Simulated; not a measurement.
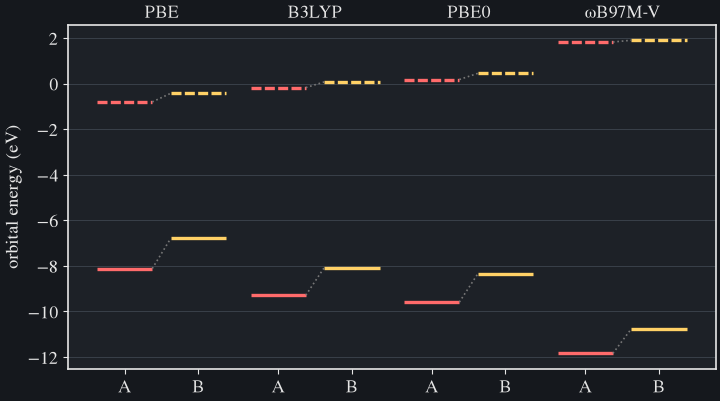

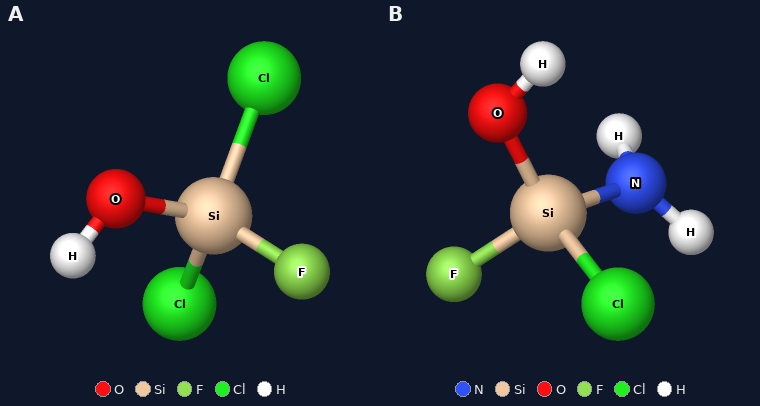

One change: A, SiHOCl₂F (SMILES O[Si](F)(Cl)Cl), becomes B, SiNH₃OClF (SMILES N[Si@@](O)(F)Cl). Cl on Si is replaced by NH₂. HOMO (solid) and LUMO (dashed) computed in def2-TZVPP at PBE0-D4/def2-TZVP geometries, both minima by their frequencies, gas phase. Empty levels above zero depend strongly on the basis.

**What does the change do to HOMO and LUMO?**

PBE: the HOMO rises by 1.32 eV, the LUMO rises by 0.38 eV, and the separation goes from 7.31 to 6.37 eV. B3LYP: the HOMO rises by 1.21 eV, the LUMO rises by 0.25 eV, and the separation goes from 9.11 to 8.15 eV. PBE0: the HOMO rises by 1.24 eV, the LUMO rises by 0.27 eV, and the separation goes from 9.77 to 8.80 eV. ωB97M-V: the HOMO rises by 1.08 eV, the LUMO rises by 0.08 eV, and the separation goes from 13.66 to 12.66 eV.

**Do the functionals agree on the effect?**

They agree on the direction for both levels; the HOMO shift lies between 1.08 and 1.32 eV and the LUMO shift between 0.08 and 0.38 eV, while the separations themselves differ by up to 6.4 eV between functionals.
